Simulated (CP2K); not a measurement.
# Near-edge X-ray absorption of pyridazine by TDDFT, part 2 of 2

Where do the core excitations of pyridazine lie (C K edge), and which settings decide that?

CP2K 2026.2; core excitations of pyridazine by linear-response TDDFT with core-valence separation.

So far. Step 2 (Relaxing the start structure): The optimisation converged. Bond lengths (Å): C1–C2 1.387, C1–C6 1.399, C2–C3 1.398, C3–N4 1.344, N4–N5 1.341, N5–C6 1.344, C–H 1.090 to 1.092. Step 4 (GW2X correction, C K edge): Against PBEh(45%) in aug-cc-pVDZ, the leading lines move by +5.86 eV (C1, to 286.99) and +5.84 eV (C3, to 287.52).

## (5) Another functional, C K edge

Level of this step: core excitations by linear-response TDDFT with core-valence separation, all-electron GAPW, PBE0 (CP2K).

Changed: functional from PBEh(45%) to PBE0.

File run.inp:

```
&GLOBAL
  PROJECT mol
  RUN_TYPE ENERGY
  PRINT_LEVEL LOW
  PREFERRED_DIAG_LIBRARY SCALAPACK
&END GLOBAL
&FORCE_EVAL
  &DFT
    BASIS_SET_FILE_NAME EMSL_BASIS_SETS
    POTENTIAL_FILE_NAME POTENTIAL
    AUTO_BASIS RI_XAS MEDIUM
    CHARGE 0
    &MGRID
      CUTOFF 300
      REL_CUTOFF 50
      NGRIDS 5
    &END MGRID
    &QS
      METHOD GAPW
    &END QS
    &POISSON
      PERIODIC NONE
      PSOLVER WAVELET
    &END POISSON
    &SCF
      SCF_GUESS ATOMIC
      EPS_SCF 1.0E-07
      MAX_SCF 60
    &END SCF
    &XC
      &XC_FUNCTIONAL
        &HYB_GGA_XC_PBEH
        &END HYB_GGA_XC_PBEH
      &END XC_FUNCTIONAL
      &HF
        FRACTION 0.25
        &MEMORY
          MAX_MEMORY 6000
        &END MEMORY
      &END HF
    &END XC
    &XAS_TDP
      &DONOR_STATES
        DEFINE_EXCITED BY_INDEX
        ATOM_LIST 1 3
        STATE_TYPES 1s 1s
        N_SEARCH 6
        LOCALIZE
      &END DONOR_STATES
      TAMM_DANCOFF T
      N_EXCITED 30
      GRID C 150 200
      &KERNEL
        RI_REGION 3
        &XC_FUNCTIONAL
          &HYB_GGA_XC_PBEH
          &END HYB_GGA_XC_PBEH
        &END XC_FUNCTIONAL
        &EXACT_EXCHANGE
          FRACTION 0.25
        &END EXACT_EXCHANGE
      &END KERNEL
    &END XAS_TDP
    &LOCALIZE
    &END LOCALIZE
  &END DFT
  &SUBSYS
    &CELL
      ABC 13 13 13
      PERIODIC NONE
    &END CELL
    &TOPOLOGY
      &CENTER_COORDINATES
      &END CENTER_COORDINATES
    &END TOPOLOGY
    &COORD
      C     0.682717    0.820683    0.067119
      C    -0.704443    0.805784    0.054158
      C    -1.321080   -0.445455   -0.043543
      N    -0.649005   -1.606268   -0.125776
      N     0.692075   -1.593549   -0.117769
      C     1.331329   -0.415384   -0.021487
      H     1.251171    1.747186    0.143881
      H    -1.295054    1.719585    0.116913
      H    -2.408248   -0.545436   -0.057112
      H     2.420538   -0.487146   -0.016385
    &END COORD
    &KIND C
      BASIS_SET aug-cc-pVDZ
      POTENTIAL ALL
    &END KIND
    &KIND N
      BASIS_SET aug-cc-pVDZ
      POTENTIAL ALL
    &END KIND
    &KIND H
      BASIS_SET aug-cc-pVDZ
      POTENTIAL ALL
    &END KIND
  &END SUBSYS
&END FORCE_EVAL
```

Launch:

```bash
OMP_NUM_THREADS=4 cp2k.psmp -i run.inp -o run.out
```

Numbers of over 12 decimals in the logs are rounded to 6 here.

The program printed:

```text
 [... SCF ...]
 Total energy:                                              -264.014102
 [...]
  # Start of calculations for donor state of type 1s for atom   1 of kind C
    The following localized MO(s) have been associated with the donor state(s)
    based on the overlap with the components of a minimal STO basis:
                                             Spin   MO index     overlap(sum)
                                                1          6          0.97858
[...]
Mulliken population analysis retricted to the associated MO(s) yields:
                                                  Spin  MO index     charge
                                                     1         3      0.983
    Calculations done:
    First singlet XAS excitation energy (eV):                276.127227
  !===========================================================================!
  !     End of TDDFPT driven X-rays absorption spectroscopy calculations      !
  !===========================================================================!
 ENERGY| Total FORCE_EVAL ( QS ) energy [hartree]           -264.014102
```

Elapsed: 49 s, on 4 threads of Arm Neoverse V1, shared host; peak memory 2 GiB; 2.2 min of CPU time.

Against PBEh(45%) in aug-cc-pVDZ, the leading lines move by -5.62 eV (C1, to 275.51) and -5.55 eV (C3, to 276.13); the strength of C1's goes from 0.0521 to 0.0373. The next line of C1 over the strength cut lies 1.14 eV higher, against 3.60.

## (6) Another basis, C K edge

Changed: basis from aug-cc-pVDZ to pc-1.

File run.inp:

```
&GLOBAL
  PROJECT mol
  RUN_TYPE ENERGY
  PRINT_LEVEL LOW
  PREFERRED_DIAG_LIBRARY SCALAPACK
&END GLOBAL
&FORCE_EVAL
  &DFT
    BASIS_SET_FILE_NAME EMSL_BASIS_SETS
    POTENTIAL_FILE_NAME POTENTIAL
    AUTO_BASIS RI_XAS MEDIUM
    CHARGE 0
    &MGRID
      CUTOFF 300
      REL_CUTOFF 50
      NGRIDS 5
    &END MGRID
    &QS
      METHOD GAPW
    &END QS
    &POISSON
      PERIODIC NONE
      PSOLVER WAVELET
    &END POISSON
    &SCF
      SCF_GUESS ATOMIC
      EPS_SCF 1.0E-07
      MAX_SCF 60
    &END SCF
    &XC
      &XC_FUNCTIONAL
        &HYB_GGA_XC_PBEH
          _BETA 0.45
        &END HYB_GGA_XC_PBEH
      &END XC_FUNCTIONAL
      &HF
        FRACTION 0.45
        &MEMORY
          MAX_MEMORY 6000
        &END MEMORY
      &END HF
    &END XC
    &XAS_TDP
      &DONOR_STATES
        DEFINE_EXCITED BY_INDEX
        ATOM_LIST 1 3
        STATE_TYPES 1s 1s
        N_SEARCH 6
        LOCALIZE
      &END DONOR_STATES
      TAMM_DANCOFF T
      N_EXCITED 30
      GRID C 150 200
      &KERNEL
        RI_REGION 3
        &XC_FUNCTIONAL
          &HYB_GGA_XC_PBEH
            _BETA 0.45
          &END HYB_GGA_XC_PBEH
        &END XC_FUNCTIONAL
        &EXACT_EXCHANGE
          FRACTION 0.45
        &END EXACT_EXCHANGE
      &END KERNEL
    &END XAS_TDP
    &LOCALIZE
    &END LOCALIZE
  &END DFT
  &SUBSYS
    &CELL
      ABC 13 13 13
      PERIODIC NONE
    &END CELL
    &TOPOLOGY
      &CENTER_COORDINATES
      &END CENTER_COORDINATES
    &END TOPOLOGY
    &COORD
      C     0.682717    0.820683    0.067119
      C    -0.704443    0.805784    0.054158
      C    -1.321080   -0.445455   -0.043543
      N    -0.649005   -1.606268   -0.125776
      N     0.692075   -1.593549   -0.117769
      C     1.331329   -0.415384   -0.021487
      H     1.251171    1.747186    0.143881
      H    -1.295054    1.719585    0.116913
      H    -2.408248   -0.545436   -0.057112
      H     2.420538   -0.487146   -0.016385
    &END COORD
    &KIND C
      BASIS_SET pc-1
      POTENTIAL ALL
    &END KIND
    &KIND N
      BASIS_SET pc-1
      POTENTIAL ALL
    &END KIND
    &KIND H
      BASIS_SET pc-1
      POTENTIAL ALL
    &END KIND
  &END SUBSYS
&END FORCE_EVAL
```

The program printed:

```text
 [... SCF ...]
 Total energy:                                              -263.929337
 [...]
  # Start of calculations for donor state of type 1s for atom   1 of kind C
    The following localized MO(s) have been associated with the donor state(s)
    based on the overlap with the components of a minimal STO basis:
                                             Spin   MO index     overlap(sum)
                                                1          6          0.99709
[...]
Mulliken population analysis retricted to the associated MO(s) yields:
                                                  Spin  MO index     charge
                                                     1         3      0.999
    Calculations done:
    First singlet XAS excitation energy (eV):                281.322596
  !===========================================================================!
  !     End of TDDFPT driven X-rays absorption spectroscopy calculations      !
  !===========================================================================!
 ENERGY| Total FORCE_EVAL ( QS ) energy [hartree]           -263.929337
```

Wall time 32 s (4 threads); peak memory 1.4 GiB; 69 s of CPU time.

Against PBEh(45%) in aug-cc-pVDZ, the leading lines move by -0.36 eV (C1, to 280.77) and -0.36 eV (C3, to 281.32); the strength of C1's goes from 0.0521 to 0.0552. The next line of C1 over the strength cut lies 4.28 eV higher, against 3.60.

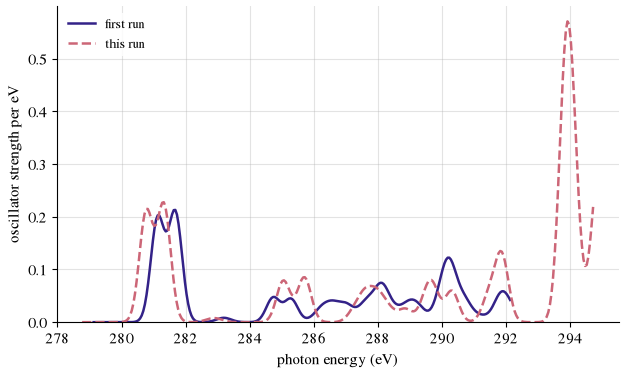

This run beside the first.

## (7) A changed run, C K edge

In this try the input is made faulty on purpose, to show what that does.

File run.inp:

```
&GLOBAL
  PROJECT mol
  RUN_TYPE ENERGY
  PRINT_LEVEL LOW
  PREFERRED_DIAG_LIBRARY SCALAPACK
&END GLOBAL
&FORCE_EVAL
  &DFT
    BASIS_SET_FILE_NAME EMSL_BASIS_SETS
    POTENTIAL_FILE_NAME POTENTIAL
    AUTO_BASIS RI_XAS MEDIUM
    CHARGE 0
    &MGRID
      CUTOFF 60
      REL_CUTOFF 50
      NGRIDS 5
    &END MGRID
    &QS
      METHOD GAPW
    &END QS
    &POISSON
      PERIODIC NONE
      PSOLVER WAVELET
    &END POISSON
    &SCF
      SCF_GUESS ATOMIC
      EPS_SCF 1.0E-07
      MAX_SCF 60
    &END SCF
    &XC
      &XC_FUNCTIONAL
        &HYB_GGA_XC_PBEH
          _BETA 0.45
        &END HYB_GGA_XC_PBEH
      &END XC_FUNCTIONAL
      &HF
        FRACTION 0.45
        &MEMORY
          MAX_MEMORY 6000
        &END MEMORY
      &END HF
    &END XC
    &XAS_TDP
      &DONOR_STATES
        DEFINE_EXCITED BY_INDEX
        ATOM_LIST 1 3
        STATE_TYPES 1s 1s
        N_SEARCH 6
        LOCALIZE
      &END DONOR_STATES
      TAMM_DANCOFF T
      N_EXCITED 30
      GRID C 150 200
      &KERNEL
        RI_REGION 3
        &XC_FUNCTIONAL
          &HYB_GGA_XC_PBEH
            _BETA 0.45
          &END HYB_GGA_XC_PBEH
        &END XC_FUNCTIONAL
        &EXACT_EXCHANGE
          FRACTION 0.45
        &END EXACT_EXCHANGE
      &END KERNEL
    &END XAS_TDP
    &LOCALIZE
    &END LOCALIZE
  &END DFT
  &SUBSYS
    &CELL
      ABC 13 13 13
      PERIODIC NONE
    &END CELL
    &TOPOLOGY
      &CENTER_COORDINATES
      &END CENTER_COORDINATES
    &END TOPOLOGY
    &COORD
      C     0.682717    0.820683    0.067119
      C    -0.704443    0.805784    0.054158
      C    -1.321080   -0.445455   -0.043543
      N    -0.649005   -1.606268   -0.125776
      N     0.692075   -1.593549   -0.117769
      C     1.331329   -0.415384   -0.021487
      H     1.251171    1.747186    0.143881
      H    -1.295054    1.719585    0.116913
      H    -2.408248   -0.545436   -0.057112
      H     2.420538   -0.487146   -0.016385
    &END COORD
    &KIND C
      BASIS_SET aug-cc-pVDZ
      POTENTIAL ALL
    &END KIND
    &KIND N
      BASIS_SET aug-cc-pVDZ
      POTENTIAL ALL
    &END KIND
    &KIND H
      BASIS_SET aug-cc-pVDZ
      POTENTIAL ALL
    &END KIND
  &END SUBSYS
&END FORCE_EVAL
```

The program printed:

```text
 [... SCF ...]
 Total energy:                                              -266.879795
 [...]
  # Start of calculations for donor state of type 1s for atom   1 of kind C
    The following localized MO(s) have been associated with the donor state(s)
    based on the overlap with the components of a minimal STO basis:
                                             Spin   MO index     overlap(sum)
                                                1          3          0.97456
[...]
Mulliken population analysis retricted to the associated MO(s) yields:
                                                  Spin  MO index     charge
                                                     1         6      0.987
    Calculations done:
    First singlet XAS excitation energy (eV):                273.456031
  !===========================================================================!
  !     End of TDDFPT driven X-rays absorption spectroscopy calculations      !
  !===========================================================================!
 ENERGY| Total FORCE_EVAL ( QS ) energy [hartree]           -266.879795
```

The job ended after 26 s (4 threads; peak memory 1.3 GiB; 83 s of CPU time).

The input has a fault: the plane-wave cutoff is far too low. Against PBEh(45%) in aug-cc-pVDZ, the leading lines move by -4.34 eV (C1, to 276.79) and -8.22 eV (C3, to 273.46); the strength of C1's goes from 0.0521 to 0.0497. The next line of C1 over the strength cut lies 2.26 eV higher, against 3.60.

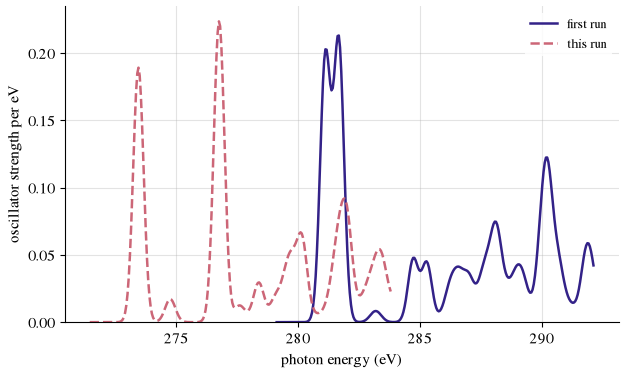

This run beside the first.

## (8) The C K edge level by level

```
           level  exact exchange (%)  C1 (eV)  C3 (eV)
            PBE0                  25   275.51   276.13
       PBEh(45%)                  45   281.13   281.68
PBEh(45%) + GW2X                  45   286.99   287.52
```

Leading lines.

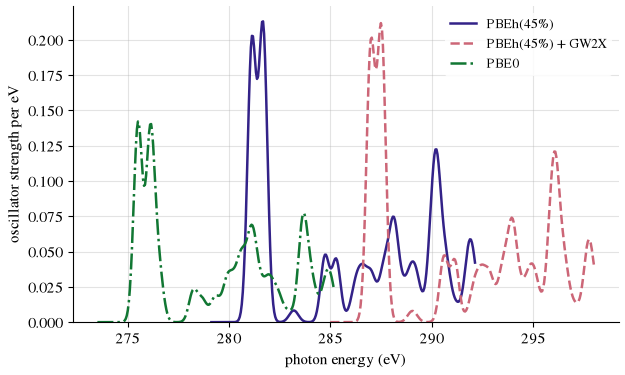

The spectrum at each level.

## (9) Outcome

| Quantity | Value |
| --- | --- |
| C 1s ionisation energy, PBEh(45%) + GW2X | C1 292.96 and C3 293.23 eV |
| C K edge, leading lines, PBEh(45%) + GW2X | C1 286.99 eV and C3 287.52 eV |

In words: At the C K edge the leading line of C1 moves from 275.5 eV (PBE0) to 281.1 eV (PBEh(45%)); with GW2X it lies at 287.0 eV (PBEh(45%)). At PBEh(45%) + GW2X the leading lines run from C1 (bonded to 2 C and H) to C3 (bonded to C, N and H) over 0.53 eV. Lines are vertical, at one geometry, with no vibrational structure. GW2X ionisation energies and lines can be off by 1 to 2 eV either way, and a good line position may hide errors that cancel. These values hold no scalar relativity, about 0.1 eV for C 1s. Rydberg lines, and the discretised continuum above threshold, depend on the basis and the box.

[Banner, clock and machine lines of the logs are left out without a mark of their own.]

[Logs are printed without paths, hosts, clocks, repeated set-up lines and the standing remarks that a program may print on its own settings, such as how far it seeks lower states.]

[Hosts, paths, dates, database ids (printed as entryN), source tags and the programs' standing remarks are cut or masked in the printed files.]
